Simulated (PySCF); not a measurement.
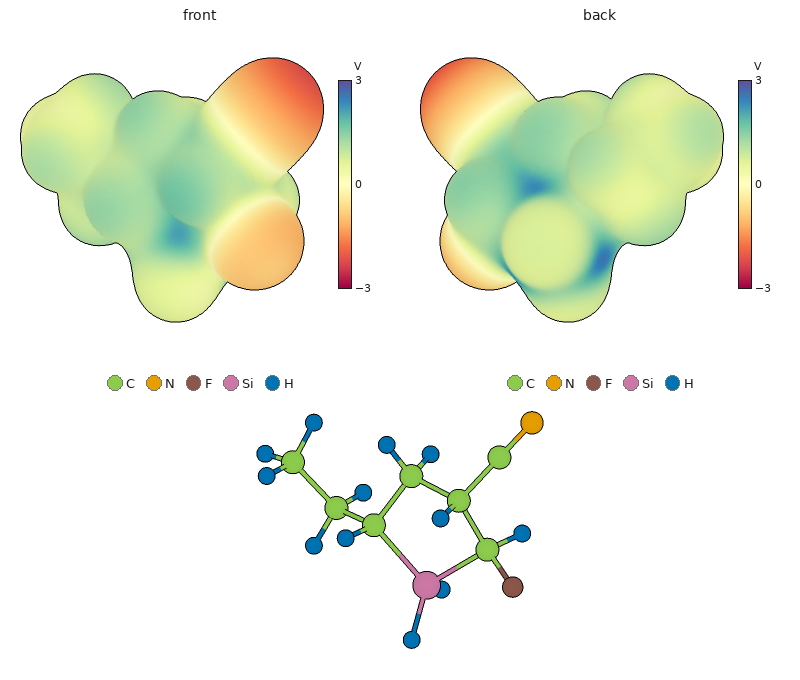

The picture shows: C7H12FNSi. The electrostatic potential painted on the density surface at 0.004 e/bohr³, seen from the front and from behind; red is negative and blue positive. The bare structure is drawn below in the same view.

Geometry: GFN2-xTB.

The calculation used PBE0/pcSseg-1, SCF density, gas phase, non-relativistic in PySCF.

Input

```
{"job": {"kind": "nmr", "xc": "PBE0", "basis": "pcSseg-1"}, "charge": 0, "multiplicity": 1}
C      2.731941     0.339455     0.965674
C      1.741866    -0.755665     0.583728
C      0.630684    -0.261665    -0.343776
C     -0.264971     0.795125     0.318769
C     -1.558434     0.928276    -0.498200
C     -2.507859     1.780012     0.172903
N     -3.262656     2.430599     0.733792
C     -2.131486    -0.481370    -0.722908
F     -2.930728    -0.490633    -1.852575
Si    -0.587547    -1.621516    -0.921117
H      3.160371     0.793959     0.074967
H      3.542167    -0.075783     1.560004
H      2.247656     1.116242     1.551363
H      2.280886    -1.562301     0.081855
H      1.298373    -1.173059     1.490205
H      1.108718     0.196422    -1.217534
H      0.231625     1.764209     0.388225
H     -0.519731     0.474117     1.332576
H     -1.336957     1.361984    -1.481018
H     -2.792611    -0.763910     0.104024
H     -0.425249    -2.016597    -2.316651
H     -0.666468    -2.758516    -0.005155
```

Command:

```sh
OMP_NUM_THREADS=1 python probes_run.py task.json out
```

Where is the surface potential most negative and most positive?

Answer. The most negative region (about −2.1 V) lies over N7, the most positive (about +2.3 V) over Si10. N7 is a likely acceptor of a hydrogen bond.

Time and hardware: the PBE0/pcSseg-1 NMR shielding run behind this (22 atoms in its input) took 56 s on one thread of Arm Neoverse V2, with a peak memory of 1.1 GiB. The host was shared, so the time is rough.
